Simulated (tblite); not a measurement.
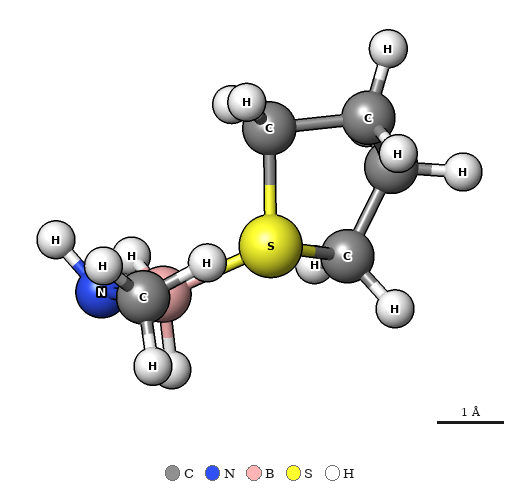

Figure 1. The structure as given in the input (ball-and-stick view, seen at a tilt).

Geometry relaxation, with input and output: C$_{5}$H$_{14}$BNS (part 1 of 3)

- system: C$_{5}$H$_{14}$BNS
- method: GFN2-xTB geometry optimisation, gas phase (tblite 0.8.0)

It belongs to a series of runs on one base structure; here: constitutional isomer.

Input
```
{"job": {"kind": "relax", "xc": "GFN2-xTB", "basis": "xTB"}, "charge": 0, "multiplicity": 1}
C      2.935900     0.606300    -0.102000
N      2.641100    -0.690500     0.433700
B      1.348400    -1.298500    -0.045500
S      0.062700    -0.043400    -0.434000
C     -0.707300     0.662500     1.030000
C     -1.956000     1.173400     0.298600
C     -2.555700    -0.013100    -0.412700
C     -1.420400    -0.727900    -1.134600
H      2.023800     1.230300    -0.248100
H      3.463100     0.510500    -1.066800
H      3.585200     1.203400     0.575000
H      2.731300    -0.735500     1.492000
H      0.913700    -2.053100     0.782100
H      1.609000    -1.931100    -1.034300
H     -0.116400     1.471200     1.476800
H     -0.951500    -0.172500     1.729900
H     -2.656800     1.678200     0.976800
H     -1.559300     1.870600    -0.478200
H     -3.357300     0.304200    -1.103700
H     -3.034200    -0.658800     0.359500
H     -1.553100    -1.807200    -0.869500
H     -1.456500    -0.559800    -2.225600
```

The first line tells a small driver script what to run in tblite; the rest is the geometry in Å.

Machine: 1 CPU thread, shared host.

Launched with:
```bash
OMP_NUM_THREADS=1 python <driver script> task.json out
```

The program's output
```
step      E/eV     max force
  0    -686.11967    3.138
  1    -686.48562    2.039
  2    -686.67599    1.054
  3    -686.77913    0.529
  4    -686.83968    0.514
  5    -686.87741    0.364
  6    -686.90382    0.419
  7    -686.93429    0.468
  8    -686.97504    0.522
  9    -687.01719    0.493
 10    -687.05920    0.484
 11    -687.10786    0.602
 12    -687.17450    0.771
 13    -687.26908    0.883
 14    -687.35447    0.775
 15    -687.41343    0.453
 16    -687.45709    0.496
 17    -687.48834    0.584
 18    -687.51527    0.397
 19    -687.53457    0.241
 20    -687.54868    0.258
 21    -687.56128    0.267
 22    -687.57415    0.229
 23    -687.58430    0.185
 24    -687.59076    0.180
 25    -687.59584    0.211
 26    -687.60026    0.138
 27    -687.60378    0.143
 28    -687.60719    0.157
 29    -687.61112    0.237
 30    -687.61567    0.248
 31    -687.62016    0.151
 32    -687.62361    0.095
 33    -687.62623    0.121
 34    -687.62881    0.160
 35    -687.63170    0.153
 36    -687.63447    0.104
 37    -687.63697    0.110
 38    -687.63913    0.098
 39    -687.64105    0.099
 40    -687.64251    0.071
 41    -687.64345    0.059
 42    -687.64400    0.049
 43    -687.64441    0.040
 44    -687.64474    0.042
 45    -687.64504    0.043
 46    -687.64532    0.036
 47    -687.64557    0.028
 48    -687.64578    0.035
 49    -687.64595    0.036
 50    -687.64612    0.027
 51    -687.64632    0.032
 52    -687.64657    0.038
 53    -687.64686    0.044
 54    -687.64719    0.040
 55    -687.64758    0.046
 56    -687.64808    0.059
 57    -687.64871    0.068
 58    -687.64936    0.055
 59    -687.64989    0.055
 60    -687.65033    0.057
 61    -687.65082    0.056
 62    -687.65150    0.077
 63    -687.65240    0.080
 64    -687.65337    0.064
 65    -687.65431    0.075
 66    -687.65520    0.073
 67    -687.65626    0.102
 68    -687.65774    0.111
 69    -687.66035    0.121
 70    -687.66278    0.137
 71    -687.66567    0.124
 72    -687.66730    0.186
 73    -687.67050    0.150
 74    -687.67288    0.092
 75    -687.67680    0.123
 76    -687.67825    0.096
 77    -687.68296    0.119
 78    -687.68835    0.136
 79    -687.68489    0.327
 80    -687.69523    0.151
 81    -687.69832    0.160
 82    -687.70135    0.312
 83    -687.70784    0.161
 84    -687.71315    0.142
 85    -687.72500    0.277
 86    -687.73078    0.155
 87    -687.73693    0.189
 88    -687.74718    0.262
 89    -687.75434    0.189
 90    -687.75609    0.248
 91    -687.75943    0.180
 92    -687.76140    0.126
 93    -687.76315    0.087
 94    -687.76520    0.152
 95    -687.76682    0.095
 96    -687.76828    0.071
 97    -687.76951    0.067
 98    -687.77121    0.053
 99    -687.77237    0.065
100    -687.77319    0.098
101    -687.77401    0.076
102    -687.77522    0.085
103    -687.77823    0.111
104    -687.78016    0.108
105    -687.78310    0.107
106    -687.78528    0.157
107    -687.78801    0.132
108    -687.79010    0.098
109    -687.79180    0.094
110    -687.79421    0.087
111    -687.79537    0.092
112    -687.79682    0.082
113    -687.79819    0.075
114    -687.79947    0.077
115    -687.80031    0.060
116    -687.80099    0.065
117    -687.80164    0.065
118    -687.80263    0.076
119    -687.80387    0.097
120    -687.80472    0.073
121    -687.80535    0.046
122    -687.80575    0.042
123    -687.80623    0.052
124    -687.80662    0.045
125    -687.80709    0.045
126    -687.80743    0.047
127    -687.80782    0.045
128    -687.80823    0.042
129    -687.80871    0.047
130    -687.80927    0.051
131    -687.80991    0.065
132    -687.81061    0.068
133    -687.81137    0.066
134    -687.81213    0.058
135    -687.81286    0.065
136    -687.81356    0.060
137    -687.81420    0.069
138    -687.81471    0.063
139    -687.81510    0.048
140    -687.81540    0.037
141    -687.81567    0.044
142    -687.81593    0.042
143    -687.81620    0.036
144    -687.81647    0.033
145    -687.81669    0.028
146    -687.81685    0.026
147    -687.81699    0.021
148    -687.81712    0.021
149    -687.81723    0.025
150    -687.81734    0.027
151    -687.81744    0.024
152    -687.81752    0.017
153    -687.81759    0.018
154    -687.81767    0.019
155    -687.81778    0.022
156    -687.81795    0.033
157    -687.81819    0.035
158    -687.81844    0.035
159    -687.81869    0.044
160    -687.81897    0.051
161    -687.81935    0.060
162    -687.81983    0.070
163    -687.82042    0.058
164    -687.82100    0.043
165    -687.82152    0.052
166    -687.82189    0.043
167    -687.82217    0.039
168    -687.82237    0.035
169    -687.82254    0.022
170    -687.82265    0.025
171    -687.82273    0.022
172    -687.82278    0.012
173    -687.82283    0.016
174    -687.82288    0.016
175    -687.82294    0.018
176    -687.82302    0.021
177    -687.82311    0.021
178    -687.82320    0.021
179    -687.82328    0.023
180    -687.82338    0.024
181    -687.82351    0.030
182    -687.82370    0.034
183    -687.82397    0.033
184    -687.82432    0.043
185    -687.82479    0.055
186    -687.82536    0.055
187    -687.82596    0.054
188    -687.82645    0.052
189    -687.82679    0.052
190    -687.82712    0.038
191    -687.82749    0.034
192    -687.82779    0.026
193    -687.82792    0.019
194    -687.82800    0.015
195    -687.82805    0.013
196    -687.82811    0.013
197    -687.82816    0.011
198    -687.82819    0.013
199    -687.82821    0.013
200    -687.82823    0.014
201    -687.82827    0.019
202    -687.82832    0.019
203    -687.82838    0.015
204    -687.82844    0.016
205    -687.82853    0.018
206    -687.82866    0.021
207    -687.82887    0.025
208    -687.82897    0.055
209    -687.82938    0.044
210    -687.82968    0.041
211    -687.83017    0.041
212    -687.83050    0.058
213    -687.83072    0.078
214    -687.83126    0.047
215    -687.83179    0.060
216    -687.83277    0.058
217    -687.83319    0.078
218    -687.83373    0.052
219    -687.83423    0.045
220    -687.83483    0.038
221    -687.83535    0.050
222    -687.83573    0.046
223    -687.83610    0.038
224    -687.83639    0.051
225    -687.83666    0.043
226    -687.83700    0.042
227    -687.83760    0.051
228    -687.83812    0.073
229    -687.83863    0.077
230    -687.83929    0.049
231    -687.83982    0.060
232    -687.84038    0.047
233    -687.84084    0.059
234    -687.84128    0.049
235    -687.84149    0.039
236    -687.84172    0.035
237    -687.84189    0.030
238    -687.84208    0.020
239    -687.84218    0.021
240    -687.84230    0.018
241    -687.84237    0.018
242    -687.84243    0.017
243    -687.84249    0.016
244    -687.84255    0.019
245    -687.84262    0.021
246    -687.84269    0.015
247    -687.84277    0.021
248    -687.84285    0.019
249    -687.84298    0.033
250    -687.84320    0.045
251    -687.84351    0.048
252    -687.84395    0.047
253    -687.84390    0.118
254    -687.84483    0.062
255    -687.84530    0.056
256    -687.84399    0.209
257    -687.84656    0.050
258    -687.84701    0.031
259    -687.84639    0.194
260    -687.84782    0.035
261    -687.84810    0.027
262    -687.84828    0.059
263    -687.84875    0.058
264    -687.84891    0.018
265    -687.84913    0.020
266    -687.84919    0.020
267    -687.84929    0.028
268    -687.84936    0.021
269    -687.84940    0.017
270    -687.84944    0.012
271    -687.84947    0.009
```

Trajectory as extended XYZ (Å, eV, eV/Å), 22 of the 272 frames kept, from step=0 to step=271
```
22
Properties=species:S:1:pos:R:3:forces:R:3 step=0 energy=-686.11967
C     2.9359    0.6063   -0.1020    0.6340   0.7780   0.4070
N     2.6411   -0.6905    0.4337   -0.2620   0.0560   1.8420
B     1.3484   -1.2985   -0.0455    1.6280  -2.5950   0.6800
S     0.0627   -0.0434   -0.4340    1.1400   1.5170  -1.3450
C    -0.7073    0.6625    1.0300   -1.1490  -0.5400   0.1420
C    -1.9560    1.1734    0.2986    0.2960   1.0950   0.3110
C    -2.5557   -0.0131   -0.4127   -1.2760   0.0740   0.3530
C    -1.4204   -0.7279   -1.1346   -1.3750  -1.3860   0.2920
H     2.0238    1.2303   -0.2481    0.3510  -0.0310  -0.1370
H     3.4631    0.5105   -1.0668   -0.2990   0.0090   0.2210
H     3.5852    1.2034    0.5750   -0.1330  -0.4170  -0.3360
H     2.7313   -0.7355    1.4920   -0.1050   0.3990  -1.7340
H     0.9137   -2.0531    0.7821   -0.1710   0.0920   0.0430
H     1.6090   -1.9311   -1.0343   -0.5040   0.3460  -0.3200
H    -0.1164    1.4712    1.4768   -0.0890  -0.5110  -0.1450
H    -0.9515   -0.1725    1.7299    0.3030   0.8060  -0.2010
H    -2.6568    1.6782    0.9768    0.1080  -0.0600  -0.2840
H    -1.5593    1.8706   -0.4782   -0.6000  -0.0670   0.6150
H    -3.3573    0.3042   -1.1037    0.3330  -0.1360   0.2280
H    -3.0342   -0.6588    0.3595    0.3050   0.1880  -0.5560
H    -1.5531   -1.8072   -0.8695    0.5950   0.5820  -0.6710
H    -1.4565   -0.5598   -2.2256    0.2690  -0.1990   0.5960
22
Properties=species:S:1:pos:R:3:forces:R:3 step=13 energy=-687.26908
C     3.1022    0.5250   -0.0553    0.1840   0.1810  -0.0080
N     2.6054   -0.6415    0.6075    0.0000  -0.2760   0.2030
B     1.8014   -1.6263    0.0631   -0.1950  -0.4780  -0.0760
S     0.0090    0.1904   -0.6935   -0.8080   0.2400  -0.2640
C    -0.7909    0.7771    0.8401    0.1470  -0.1460  -0.3190
C    -2.1499    1.2605    0.3577   -0.0440   0.0110  -0.0360
C    -2.7076    0.0401   -0.3794    0.0010  -0.4040  -0.3240
C    -1.5669   -0.6774   -1.1280    0.7010   0.0150  -0.0220
H     2.2926    1.2420   -0.1733   -0.1330   0.3360  -0.1370
H     3.4874    0.2956   -1.0389    0.0690  -0.1640  -0.2170
H     3.8788    0.9930    0.5392    0.2930   0.0900   0.0480
H     2.6195   -0.5052    1.6022   -0.1020  -0.0960   0.2540
H     1.1958   -2.3446    0.7706    0.0760   0.0260   0.2320
H     1.7772   -1.8935   -1.0744    0.2870   0.1690  -0.1930
H    -0.1044    1.4939    1.2774   -0.2770   0.1670   0.1820
H    -0.9077   -0.1165    1.4619    0.0840   0.3080   0.1750
H    -2.8097    1.5701    1.1710    0.0830  -0.1410   0.0890
H    -2.0750    2.1172   -0.3257    0.2620  -0.2510   0.1130
H    -3.4788    0.2992   -1.0969   -0.1080   0.2660  -0.1090
H    -3.1788   -0.6404    0.3253    0.1060  -0.1370   0.2050
H    -1.3406   -1.7153   -0.8355   -0.6100   0.3110  -0.0400
H    -1.6690   -0.6242   -2.2160   -0.0130  -0.0290   0.2440
22
Properties=species:S:1:pos:R:3:forces:R:3 step=26 energy=-687.60026
C     3.2278    0.4472   -0.0159   -0.0050  -0.0300   0.0150
N     2.5736   -0.6235    0.7020    0.0380   0.0160  -0.0160
B     2.0401   -1.7515    0.1236   -0.0400   0.0050   0.0290
S    -0.1967    0.4509   -0.9331    0.0720   0.0920   0.0200
C    -0.8403    0.8869    0.7116    0.0080   0.0070  -0.0340
C    -2.2909    1.2188    0.4138   -0.0010   0.0420   0.0310
C    -2.8303    0.0421   -0.4101   -0.0320   0.0340   0.0670
C    -1.6630   -0.5920   -1.1826   -0.0610  -0.0430  -0.0050
H     2.5569    1.3057   -0.1474    0.0750  -0.0520   0.0610
H     3.4945    0.0725   -1.0033    0.0360   0.1250   0.0460
H     4.1308    0.7730    0.5104   -0.0630   0.0010  -0.0710
H     2.4885   -0.4388    1.6925    0.0090   0.0070  -0.0660
H     1.5109   -2.5464    0.8016   -0.0460  -0.0210   0.0470
H     2.1287   -1.8762   -1.0365    0.0310  -0.1010  -0.0110
H    -0.2833    1.7175    1.1356    0.0440   0.0130  -0.0670
H    -0.7393    0.0045    1.3454    0.0020   0.0470   0.0580
H    -2.8688    1.3871    1.3247    0.0040  -0.0910  -0.0200
H    -2.3142    2.1399   -0.1741   -0.0430  -0.0580  -0.0200
H    -3.6221    0.3736   -1.0810    0.0430   0.0050  -0.0390
H    -3.2532   -0.7054    0.2610   -0.0520  -0.0380   0.0160
H    -1.4212   -1.5786   -0.7899    0.0280  -0.0630   0.0280
H    -1.8390   -0.6879   -2.2493   -0.0470   0.1040  -0.0680
22
Properties=species:S:1:pos:R:3:forces:R:3 step=39 energy=-687.64105
C     3.2970    0.4183   -0.0008   -0.0240  -0.0390   0.0240
N     2.6068   -0.6439    0.6909   -0.0640  -0.0510   0.0040
B     2.1370   -1.8234    0.1635   -0.0440  -0.0290  -0.0440
S    -0.2761    0.5406   -1.0109   -0.0450  -0.0750  -0.0460
C    -0.8603    0.9748    0.6527   -0.0240  -0.0030   0.0040
C    -2.3530    1.1888    0.4616   -0.0080  -0.0350  -0.0550
C    -2.8805    0.0325   -0.4042    0.0290  -0.0230  -0.0370
C    -1.7172   -0.5601   -1.2159   -0.0170   0.0100   0.0160
H     2.6760    1.3172   -0.0526    0.0070   0.0170   0.0080
H     3.5185    0.0975   -1.0153    0.0050   0.0000  -0.0020
H     4.2305    0.6629    0.5126    0.0300   0.0420  -0.0260
H     2.4389   -0.4188    1.6608    0.0360   0.0410   0.0330
H     1.5719   -2.5733    0.8683   -0.0030   0.0200   0.0120
H     2.3017   -2.0511   -0.9735    0.0320  -0.0160   0.0030
H    -0.3357    1.8667    0.9876   -0.0290  -0.0030   0.0080
H    -0.6425    0.1420    1.3237    0.0000   0.0050  -0.0100
H    -2.8779    1.2499    1.4160    0.0260  -0.0090  -0.0170
H    -2.4967    2.1263   -0.0769   -0.0150   0.0500   0.0450
H    -3.6533    0.4007   -1.0810   -0.0080  -0.0250   0.0670
H    -3.3228   -0.7480    0.2189    0.0450   0.0430  -0.0170
H    -1.4308   -1.5473   -0.8476    0.0210   0.0540  -0.0150
H    -1.9417   -0.6328   -2.2789    0.0510   0.0260   0.0440
22
Properties=species:S:1:pos:R:3:forces:R:3 step=52 energy=-687.64657
C     3.3084    0.4027    0.0036    0.0090   0.0060  -0.0060
N     2.6059   -0.6508    0.6975   -0.0080   0.0180  -0.0030
B     2.1569   -1.8429    0.1790   -0.0100   0.0150   0.0020
S    -0.2977    0.5714   -1.0426   -0.0240   0.0060   0.0010
C    -0.8712    1.0010    0.6268    0.0220   0.0010   0.0000
C    -2.3712    1.1838    0.4664    0.0260   0.0160   0.0210
C    -2.8882    0.0306   -0.4069   -0.0020   0.0080   0.0190
C    -1.7271   -0.5420   -1.2312    0.0110   0.0040  -0.0070
H     2.7080    1.3172   -0.0329   -0.0080  -0.0200   0.0180
H     3.5098    0.0895   -1.0176    0.0010  -0.0220   0.0050
H     4.2560    0.6293    0.5019    0.0030   0.0080  -0.0170
H     2.4353   -0.4079    1.6634   -0.0150  -0.0060   0.0020
H     1.5728   -2.5787    0.8813   -0.0070  -0.0060   0.0230
H     2.3658   -2.0948   -0.9448    0.0000  -0.0030  -0.0160
H    -0.3605    1.9041    0.9517   -0.0130   0.0010   0.0150
H    -0.6270    0.1746    1.2965    0.0100   0.0010  -0.0090
H    -2.8686    1.2017    1.4370   -0.0040   0.0110  -0.0090
H    -2.5538    2.1377   -0.0312   -0.0100  -0.0090  -0.0100
H    -3.6822    0.3878   -1.0619   -0.0010   0.0030  -0.0150
H    -3.3071   -0.7563    0.2209    0.0140  -0.0350   0.0030
H    -1.4230   -1.5232   -0.8658    0.0200  -0.0080  -0.0050
H    -1.9517   -0.6154   -2.2920   -0.0130   0.0110  -0.0130
```

Run time: the GFN2-xTB geometry optimisation behind this (22 atoms in its input) needed 7 s (wall time) on one thread of Intel Xeon at 2.5 GHz, with a peak memory of 0.18 GiB. The machine was shared with other jobs.
